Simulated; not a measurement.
# The potential step between two gates: 2H-MoS2 under Nb2CCl2 MXene, AA'

Two oppositely charged gates put a neutral stack in a displacement field D. The voltage between them is D/ε₀ times an electrical distance, shorter than the real one because the stack screens.

How it was computed: unnamed code, plane waves with PAW datasets (the program's set soft_2), PBE-D3(BJ); isolated slab, charged sheets 4.5 Å from the outer atoms behind model barriers, atoms held. Voltages count from the uncharged case.

| run | D/ε₀ (V/nm) | step in an electron's potential, upper less lower gate (eV) |
| --- | --- | --- |
| run 1 | −1.810 | −1.370 |
| run 2 | 0.000 | 0.000 |
| run 3 | 0.905 | 0.680 |
| run 4 | 1.810 | 1.360 |
| run 5 | 2.714 | 2.039 |
| run 6 | 3.619 | ? |

**Question.** What value belongs in the row marked “?”, and how far can the other rows tell?

A least-squares line through the 5 rows shown has slope 0.7534 and intercept −0.0035; no row lies more than 0.004 eV off it. The size of the slope, 0.753 nm, is the electrical distance; the sheets are 2.092 nm apart, and screening reaches beyond the outer atoms. At 3.619 it gives 0.7534 × 3.619 + (−0.0035) = 2.723 eV, beyond the rows fitted. Rounding and scatter of the rows alone allow about ±0.004 eV there.

The run itself gives 2.717 eV: a miss of −0.006 eV, or 0.2 % of the value. Screening stays linear to within 1 % over this range.

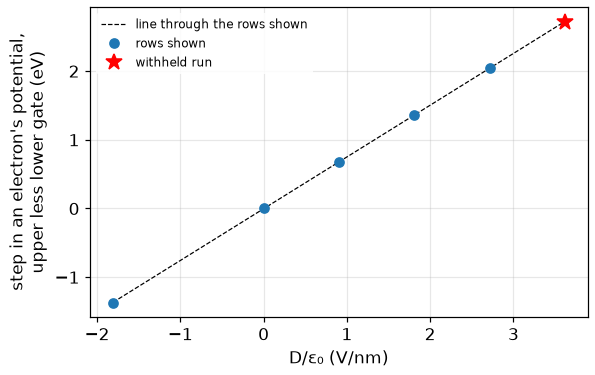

The fit and the withheld run.

Caveats: The gates are model sheets, not atoms.

Measured cost of this study's runs, whether or not they are used above (PBE-D3(BJ), Nb2MoCS2Cl2, 8 atoms, cutoff 420 eV), all on 4 threads of Arm Neoverse V1, shared host:

| run | k-mesh | runs | wall time |
| --- | --- | --- | --- |
| cell relaxation | 12×12×1 | 1 | 2.8 min |
| SCF, bands and DOS | 30×30×1 | 3 | 2.8 to 2.9 min each |
| SCF and bands | 30×30×1 | 3 | 2.4 to 2.7 min each |
